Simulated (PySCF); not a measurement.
## C6H14F2: NMR shielding calculation

- system: C6H14F2
- method: GIAO PBE0/pcSseg-1 NMR shielding, non-relativistic, gas phase (PySCF 2.14.0)

The geometry comes from this level: GFN2-xTB, proton held. Figures and captions count atoms from 1; the log counts them from 0 in places.

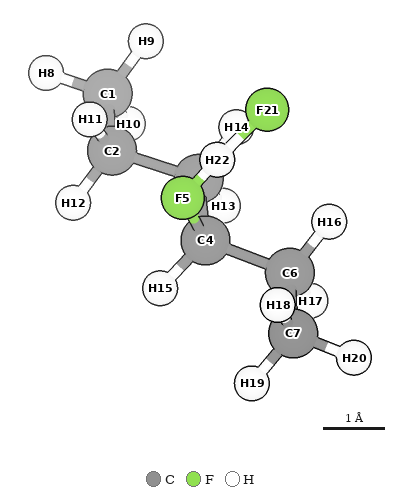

The input geometry (ball-and-stick view, seen at a tilt; atoms are numbered from 1 in the order of the input). Bond lengths as drawn: C–C 1.51 to 1.53 Å, C–F 1.48 Å, C–H 1.09 Å and F–H 0.86 to 1.17 Å.

**Key numbers**

- outcome: converged
- total energy: −436.139479 hartree
- HOMO: −7.53 eV
- LUMO: 0.64 eV
- dipole moment: 5.81 D
- isotropic shielding, C: 53.7 to 174.4 ppm
- isotropic shielding, F: 377.9 to 382.4 ppm
- isotropic shielding, H: 17.6 to 30.9 ppm
- hardware: 1 CPU thread, shared host
- wall time: 26 s
- peak memory: 0.98 GiB

**The input**
```
{"job": {"kind": "nmr", "xc": "PBE0", "basis": "pcSseg-1", "pop": false, "iso": false}, "charge": 0, "multiplicity": 1, "parts": [{"atoms": "0-19", "charge": 0, "multiplicity": 1}, {"atoms": "20-21", "charge": 0, "multiplicity": 1}]}
C      3.128000    -0.014850     0.237900
C      1.826930     0.295850    -0.491140
C      0.616820    -0.035550     0.382800
C     -0.702910     0.157640    -0.332210
F     -0.818040     1.610380    -0.592040
C     -1.925140    -0.217740     0.480190
C     -3.224190     0.017820    -0.282620
H      3.982940     0.241190    -0.382520
H      3.190230     0.556060     1.160720
H      3.186550    -1.072980     0.483630
H      1.809810     1.354920    -0.753710
H      1.781920    -0.281130    -1.418260
H      0.673890    -1.073500     0.713430
H      0.618390     0.604840     1.267130
H     -0.712640    -0.273190    -1.337340
H     -1.921520     0.380410     1.392980
H     -1.836110    -1.269090     0.755330
H     -3.363630     1.075840    -0.489270
H     -3.228360    -0.525550    -1.225370
H     -4.068540    -0.319220     0.311350
F     -0.852910     2.461130     1.253790
H     -0.837210     2.012160     0.168100
```

The first line tells a small driver script what to run in PySCF; the rest is the geometry in Å.

Launch command:
```bash
OMP_NUM_THREADS=1 python <driver script> task.json out
```

**Log**
```
coarse grid: 17368 points
cycle   1  E = -435.9406302575  dE =  7.883e-01  |g| = 8.539e-01  |ddm| = 3.778e+00
cycle   2  E = -435.8007159346  dE =  1.399e-01  |g| = 1.280e+00  |ddm| = 2.098e+00
cycle   3  E = -436.0730445509  dE = -2.723e-01  |g| = 1.230e-01  |ddm| = 1.474e+00
cycle   4  E = -436.0755029736  dE = -2.458e-03  |g| = 4.811e-02  |ddm| = 1.243e-01
cycle   5  E = -436.0759460472  dE = -4.431e-04  |g| = 9.473e-03  |ddm| = 3.394e-02
cycle   6  E = -436.0759610379  dE = -1.499e-05  |g| = 3.944e-03  |ddm| = 8.459e-03
cycle   7  E = -436.0759638729  dE = -2.835e-06  |g| = 4.712e-04  |ddm| = 2.730e-03
final grid: 165664 points
cycle   8  E = -436.1394555127  dE = -1.007e-04  |g| = 9.543e-03  |ddm| = 3.795e-02
cycle   9  E = -436.1394523982  dE =  3.114e-06  |g| = 1.023e-02  |ddm| = 1.635e-02
cycle  10  E = -436.1394790128  dE = -2.661e-05  |g| = 7.098e-04  |ddm| = 8.386e-03
cycle  11  E = -436.1394790702  dE = -5.741e-08  |g| = 3.614e-04  |ddm| = 8.286e-04
cycle  12  E = -436.1394790883  dE = -1.807e-08  |g| = 6.093e-05  |ddm| = 2.695e-04
cycle  13  E = -436.1394790888  dE = -5.818e-10  |g| = 2.164e-05  |ddm| = 7.481e-05
```

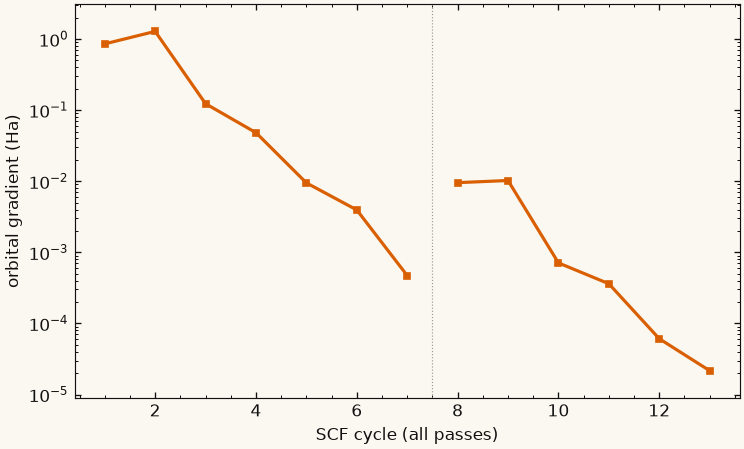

Convergence of the self-consistent field: orbital gradient against the SCF cycle. The dotted line marks the change from a coarse to the final integration grid. The first 7 cycles use a coarse grid, the final grid takes over at cycle 8, and the field converges after 13 cycles in all.

```
converged SCF energy = -436.1394790888

GIAO shielding tensors (ppm)
atom      isotropic    diamagn.    paramagn.     s11        s22        s33       span
  0 C      170.740     244.846     -74.106    159.409    164.841    187.971     28.562
  1 C      162.677     248.084     -85.407    147.380    167.620    173.032     25.652
  2 C      147.253     252.724    -105.471    124.270    145.056    172.431     48.161
  3 C       53.717     253.381    -199.664     -5.540     43.551    123.142    128.682
  4 F      377.876     473.220     -95.344    339.847    348.907    444.874    105.027
  5 C      155.984     249.449     -93.465    137.911    156.240    173.801     35.889
  6 C      174.390     245.041     -70.651    159.969    174.418    188.782     28.814
  7 H       30.386      26.703       3.683     25.581     27.504     38.073     12.493
  8 H       30.593      28.584       2.008     26.028     29.142     36.607     10.579
  9 H       30.886      29.027       1.858     26.626     29.028     37.002     10.376
 10 H       29.842      31.781      -1.938     24.463     30.999     34.066      9.603
 11 H       30.502      32.259      -1.757     25.331     30.326     35.850     10.519
 12 H       30.595      34.847      -4.252     25.210     31.895     34.680      9.469
 13 H       28.073      33.153      -5.080     23.512     28.752     31.955      8.443
 14 H       26.300      34.224      -7.925     23.312     27.548     28.040      4.728
 15 H       27.914      30.948      -3.034     23.759     28.248     31.734      7.975
 16 H       30.404      32.210      -1.806     24.633     30.736     35.844     11.211
 17 H       30.172      28.526       1.646     25.115     29.880     35.519     10.405
 18 H       30.894      28.796       2.098     26.531     28.761     37.390     10.859
 19 H       30.465      26.378       4.087     25.649     27.517     38.230     12.581
 20 F      382.354     483.877    -101.522    305.915    340.798    500.351    194.436
 21 H       17.619      32.585     -14.965     -5.872     -2.968     61.698     67.569
```

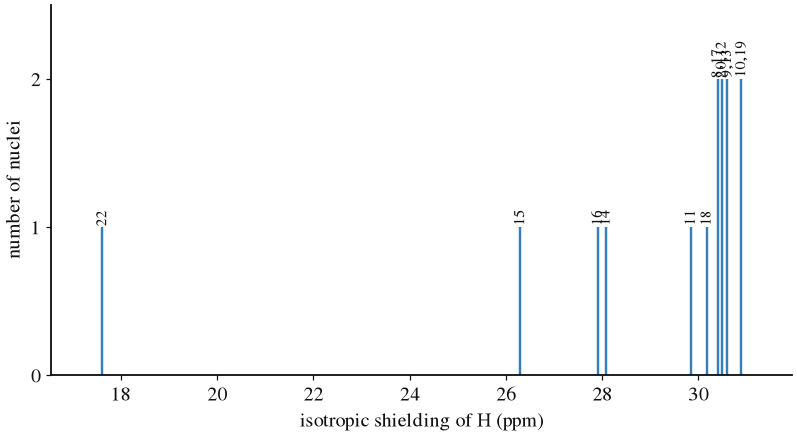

Isotropic shieldings of the hydrogen nuclei in this fixed geometry, labelled by atom number; shielding grows to the right, so chemical shift grows to the left. The least shielded is H22 (17.6 ppm), the most shielded H19 (30.9 ppm).

Hardware: one thread of Arm Neoverse V2. The machine was shared with other jobs.
